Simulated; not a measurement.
# Layer-resolved density of states of Se/W(110)

The density of states of Se/W(110), projected onto the atoms of each layer (PBE, 6 × 6 k-points in the plane). Symbols along the top name the layers, the dashed line is the Fermi level. The brightest or darkest 1 % of values share one colour.

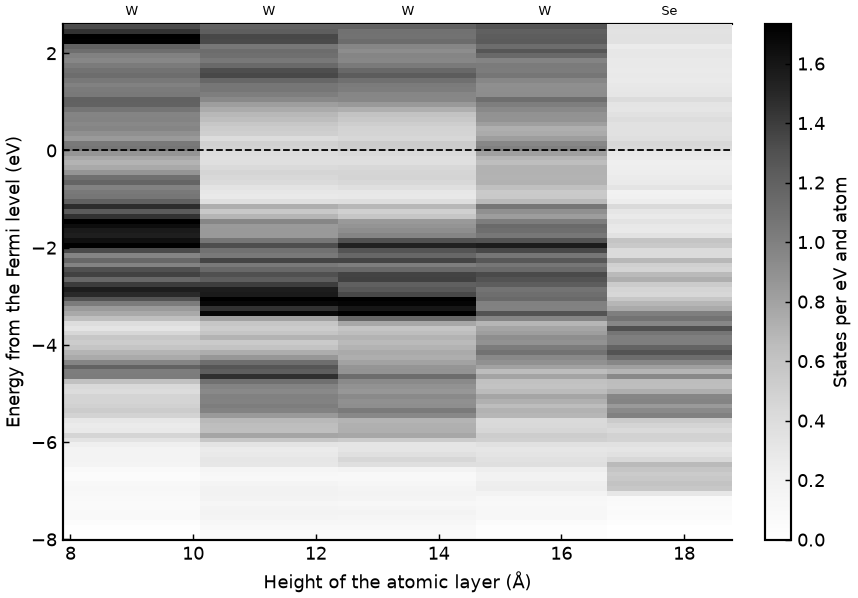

Within 1 eV of the Fermi level the W layer at 9.0 Å has the most states, 0.97 per eV and atom, and the Se layer at 17.8 Å the fewest, 0.31. There is one Se atom to 14.1 Å² of surface. Se sits on the upper face alone, in hollows; whether it would rather sit elsewhere isn't told here. The lower face is bare. Only some of the empty bands were computed, so the map stops below the last of them and may lack states near its top. Spin–orbit coupling is left out.

Cost of the run (relaxation of atoms and DOS, PBE, W8Se, 18 atoms, k-mesh 6×6×1, cutoff 420 eV): 7.8 min of wall time on 4 threads of Arm Neoverse V1, shared host.
